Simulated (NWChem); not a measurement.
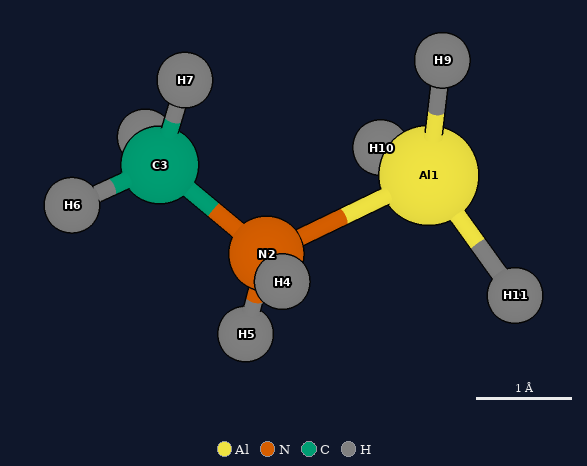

Fig. 1: The structure (ball-and-stick view, seen at a tilt; atoms are numbered from 1 in the order of the input). Sticks mark near contacts.

**Energy and gradient calculation of CH₈AlN**

CH₈AlN (Al(NH2Me)H3), computed with HF/def2-SVP, RHF (NWChem 7.3.0).

The geometry comes from this level: GFN2-xTB.

The input:
```
start ch8aln
title "CH8AlN gradient"
memory 2200 mb
charge 0

geometry noautosym nocenter noautoz
  Al   -0.228910   -0.372980   -1.548970
  N    -0.260040   -0.444740    0.494120
  C     0.423760    0.704220    1.085500
  H     0.174980   -1.312080    0.805550
  H    -1.229600   -0.476370    0.806520
  H     0.415960    0.684390    2.178010
  H     1.452320    0.716430    0.729140
  H    -0.060530    1.613900    0.734530
  H     1.327020   -0.388720   -1.766180
  H    -0.989030    0.987290   -1.747500
  H    -1.025930   -1.711340   -1.770740
end

basis spherical bse
  * library def2-SVP
end

scf
  thresh 1e-08
  maxiter 80
  print low
end

task scf gradient
```

Machine: 1 thread of Intel Xeon (Granite Rapids), 16 GiB of memory available, shared host.

Run as:
```bash
nwchem ch8aln.nw > ch8aln.out
```

The program's output:
```
Northwest Computational Chemistry Package (NWChem) 7.3.0
             --------------------------------------------------------

           Job information
           ---------------

    nwchem branch   = 7.3.0
    use scalapack   = T
    input           = ch8aln.nw
    prefix          = ch8aln.
    data base       = ./ch8aln.db
    status          = startup
    nproc           =        1

           Memory information
           ------------------

    heap     =     72089598 doubles =      550.0 Mbytes
    stack    =     72089595 doubles =      550.0 Mbytes
    global   =    144179200 doubles =     1100.0 Mbytes (distinct from heap & stack)
    total    =    288358393 doubles =     2200.0 Mbytes
    verify   = yes
    hardfail = no

           Directory information
           ---------------------

  0 permanent = .
  0 scratch   = .

                                NWChem Input Module
                                -------------------

                                  CH8AlN gradient
                                  ---------------

 Scaling coordinates for geometry "geometry" by  1.889725989
 (inverse scale =  0.529177249)

                             Geometry "geometry" -> ""
                             -------------------------

 Output coordinates in angstroms (scale by  1.889725989 to convert to a.u.)

  No.       Tag          Charge          X              Y              Z
 ---- ---------------- ---------- -------------- -------------- --------------
    1 Al                  13.0000    -0.22891000    -0.37298000    -1.54897000
    2 N                    7.0000    -0.26004000    -0.44474000     0.49412000
    3 C                    6.0000     0.42376000     0.70422000     1.08550000
    4 H                    1.0000     0.17498000    -1.31208000     0.80555000
    5 H                    1.0000    -1.22960000    -0.47637000     0.80652000
    6 H                    1.0000     0.41596000     0.68439000     2.17801000
    7 H                    1.0000     1.45232000     0.71643000     0.72914000
    8 H                    1.0000    -0.06053000     1.61390000     0.73453000
    9 H                    1.0000     1.32702000    -0.38872000    -1.76618000
   10 H                    1.0000    -0.98903000     0.98729000    -1.74750000
   11 H                    1.0000    -1.02593000    -1.71134000    -1.77074000

      Atomic Mass
      -----------

      Al                26.981540
      N                 14.003070
      C                 12.000000
      H                  1.007825

 Effective nuclear repulsion energy (a.u.)     114.2742703306

            Nuclear Dipole moment (a.u.)
            ----------------------------
        X                 Y               Z
 ---------------- ---------------- ----------------
    -4.1354007644    -6.8466662292   -19.2665879330

            XYZ format geometry
            -------------------
    11
 geometry
 Al                   -0.22891000    -0.37298000    -1.54897000
 N                    -0.26004000    -0.44474000     0.49412000
 C                     0.42376000     0.70422000     1.08550000
 H                     0.17498000    -1.31208000     0.80555000
 H                    -1.22960000    -0.47637000     0.80652000
 H                     0.41596000     0.68439000     2.17801000
 H                     1.45232000     0.71643000     0.72914000
 H                    -0.06053000     1.61390000     0.73453000
 H                     1.32702000    -0.38872000    -1.76618000
 H                    -0.98903000     0.98729000    -1.74750000
 H                    -1.02593000    -1.71134000    -1.77074000

 ==============================================================================
                                internuclear distances
 ------------------------------------------------------------------------------
       center one      |      center two      | atomic units |  angstroms
 ------------------------------------------------------------------------------
    2 N                |   1 Al               |     3.86371  |     2.04459
    3 C                |   2 N                |     2.76277  |     1.46199
    4 H                |   2 N                |     1.92577  |     1.01907
    5 H                |   2 N                |     1.92589  |     1.01914
    6 H                |   3 C                |     2.06494  |     1.09272
    7 H                |   3 C                |     2.05718  |     1.08861
    8 H                |   3 C                |     2.05732  |     1.08868
    9 H                |   1 Al               |     2.96894  |     1.57110
   10 H                |   1 Al               |     2.96845  |     1.57084
   11 H                |   1 Al               |     2.97332  |     1.57341
 ------------------------------------------------------------------------------
                         number of included internuclear distances:         10
 ==============================================================================

 ==============================================================================
                                 internuclear angles
 ------------------------------------------------------------------------------
        center 1       |       center 2       |       center 3       |  degrees
 ------------------------------------------------------------------------------
    2 N                |   1 Al               |   9 H                |    98.79
    2 N                |   1 Al               |  10 H                |    98.59
    2 N                |   1 Al               |  11 H                |    95.93
    9 H                |   1 Al               |  10 H                |   118.06
    9 H                |   1 Al               |  11 H                |   118.27
   10 H                |   1 Al               |  11 H                |   118.27
    1 Al               |   2 N                |   3 C                |   111.68
    1 Al               |   2 N                |   4 H                |   109.19
    1 Al               |   2 N                |   5 H                |   108.78
    3 C                |   2 N                |   4 H                |   110.22
    3 C                |   2 N                |   5 H                |   110.20
    4 H                |   2 N                |   5 H                |   106.62
    2 N                |   3 C                |   6 H                |   112.76
    2 N                |   3 C                |   7 H                |   108.56
    2 N                |   3 C                |   8 H                |   108.55
    6 H                |   3 C                |   7 H                |   109.53
    6 H                |   3 C                |   8 H                |   109.53
    7 H                |   3 C                |   8 H                |   107.78
 ------------------------------------------------------------------------------
                            number of included internuclear angles:         18
 ==============================================================================

 Summary of "ao basis" -> "" (spherical)
 ------------------------------------------------------------------------------
       Tag                 Description            Shells   Functions and Types
 ---------------- ------------------------------  ------  ---------------------
 *                          def2-SVP                  on all atoms

                      Basis "ao basis" -> "ao basis" (spherical)
                      -----
  [basis functions not shown]

 Summary of "ao basis" -> "ao basis" (spherical)
 ------------------------------------------------------------------------------
       Tag                 Description            Shells   Functions and Types
 ---------------- ------------------------------  ------  ---------------------
 Al                         def2-SVP                 8       18   4s3p1d
 N                          def2-SVP                 6       14   3s2p1d
 C                          def2-SVP                 6       14   3s2p1d
 H                          def2-SVP                 3        5   2s1p

                                 NWChem SCF Module
                                 -----------------

                                  CH8AlN gradient

  ao basis        = "ao basis"
  functions       =    86
  atoms           =    11
  closed shells   =    17
  open shells     =     0
  charge          =   0.00
  wavefunction    = RHF
  input vectors   = atomic
  output vectors  = ./ch8aln.movecs
  use symmetry    = F
  symmetry adapt  = F

 Forming initial guess at       0.0s

 Starting SCF solution at       0.3s

       Final RHF  results
       ------------------

         Total SCF energy =   -338.749372392713
      One-electron energy =   -693.667886068154
      Two-electron energy =    240.644243344861
 Nuclear repulsion energy =    114.274270330580

        Time for solution =      6.5s

                              NWChem Gradients Module
                              -----------------------

                         RHF ENERGY GRADIENTS

    atom               coordinates                        gradient
                 x          y          z           x          y          z
   1 Al     -0.432577  -0.704830  -2.927129    0.002638   0.004798  -0.003741
   2 N      -0.491404  -0.840437   0.933751    0.003693   0.005951  -0.012532
   3 C       0.800790   1.330783   2.051298   -0.002657  -0.004513  -0.002508
   4 H       0.330664  -2.479472   1.522269    0.006003  -0.007622   0.003812
   5 H      -2.323607  -0.900209   1.524102   -0.009639   0.001671   0.003645
   6 H       0.786050   1.293310   4.115842    0.000270   0.000430   0.001684
   7 H       2.744487   1.353856   1.377875    0.000168  -0.000266  -0.001800
   8 H      -0.114385   3.049829   1.388060   -0.000369   0.000083  -0.001820
   9 H       2.507704  -0.734574  -3.337596   -0.008169  -0.000085   0.003669
  10 H      -1.868996   1.865708  -3.302296    0.003933  -0.007308   0.003647
  11 H      -1.938727  -3.233964  -3.346213    0.004130   0.006861   0.005943

 Task  times  cpu:        8.4s     wall:        8.4s
 Total times  cpu:        8.4s     wall:        8.4s
```

Summary:

```tsv
quantity	value
outcome	converged
total energy	−338.749372 hartree
basis functions	86
largest force	0.738 eV/Å
wall time	9 s
peak memory	0.1 GiB
```
